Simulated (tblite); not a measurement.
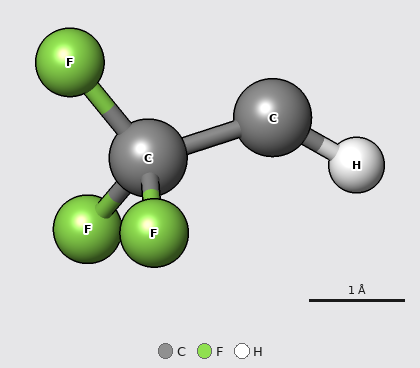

*The structure (ball-and-stick view, seen at a tilt).*

Bond lengths as drawn: C–C 1.45 Å, C–F 1.34 to 1.36 Å and C–H 1.06 Å.

Dissociation calculation, with input and output: C₂HF₃

- system: C₂HF₃, multiplicity 3
- method: IPEA1-xTB, U-SCC, GBe solvent (tblite 0.8.0)

The geometry comes from this level: GFN2-xTB.

## The input (job.py)
```python
"""IPEA1-xTB bond snapping energies"""
import json
import numpy as np
from tblite.interface import Calculator

symbols = ["C", "C", "F", "F", "F", "H"]
numbers = np.array([6, 6, 9, 9, 9, 1])
positions = np.array([  # bohr
    [-1.558287, 1.124293, 0.835146],
    [0.591919, -0.376585, 0.064950],
    [2.067530, -1.110913, 1.975425],
    [-0.114744, -2.513789, -1.169967],
    [2.108726, 0.877967, -1.582324],
    [-3.095182, 1.999028, -0.123229],
])

def run(atoms, charge, uhf):
    xtb = Calculator("IPEA1-xTB", numbers[atoms], positions[atoms], charge=charge, uhf=uhf)
    xtb.set("verbosity", 0)
    xtb.add("spin-polarization", 1.0)
    xtb.add("gbe-solvation", 78.4, "still")
    return xtb.singlepoint()

res = run(list(range(len(numbers))), 0, 2)
a, b = [0, 1, 2, 3, 4], [5]  # atoms on either side of the bond
channels = [[0, 1, 0, 1], [1, 0, -1, 0]]  # charge and unpaired electrons of a, then of b
print(f"whole molecule: E = {res.get('energy'):.8f} Eh")
print("fragment a:", " ".join(symbols[i] for i in a), "  fragment b:", " ".join(symbols[i] for i in b))
de = []
for qa, na, qb, nb in channels:
    ea, eb = run(a, qa, na).get("energy"), run(b, qb, nb).get("energy")
    de.append(float(ea + eb - res.get("energy")))
    print(f"a({qa:+d}, {na}) + b({qb:+d}, {nb}): E(a) = {ea:.6f}, E(b) = {eb:.6f} Eh, snapping energy {de[-1] * 2625.4996:.3f} kJ/mol")
out = {k: np.asarray(res.get(k)).tolist() for k in ("energy", "gradient", "charges", "dipole", "orbital-energies", "orbital-occupations")}
out.update(symbols=symbols, positions=(positions * 0.529177210903).tolist(), snap=de)
json.dump(out, open("results.json", "w"))
```

Machine: 1 thread of Intel Xeon @ 2.50GHz (Skylake/Cascade Lake), 189 GiB of memory available, shared host.

Run as:
```bash
python job.py
```

## Log
```
whole molecule: E = -21.39109739 Eh
fragment a: C C F F F   fragment b: H
a(+0, 1) + b(+0, 1): E(a) = -20.713381, E(b) = -0.422487 Eh, snapping energy 670.106 kJ/mol
a(+1, 0) + b(-1, 0): E(a) = -20.192288, E(b) = -0.821863 Eh, snapping energy 989.674 kJ/mol
```

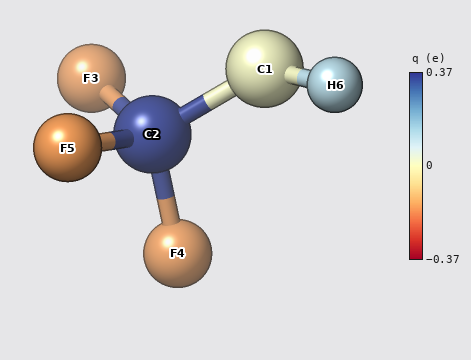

*Mulliken charges, as the colour of each atom (ball-and-stick view, seen at a tilt; atoms are numbered from 1 in the order of the input).*

By element: C +0.01 to +0.35, F −0.16 and H +0.12 e.

## Summary

- outcome: converged
- total energy: −21.391097 hartree
- basis functions: 27
- largest force: 0.452 eV/Å
- dipole moment: 3.12 D
- wall time: 0.55 s
- peak memory: 0.07 GiB
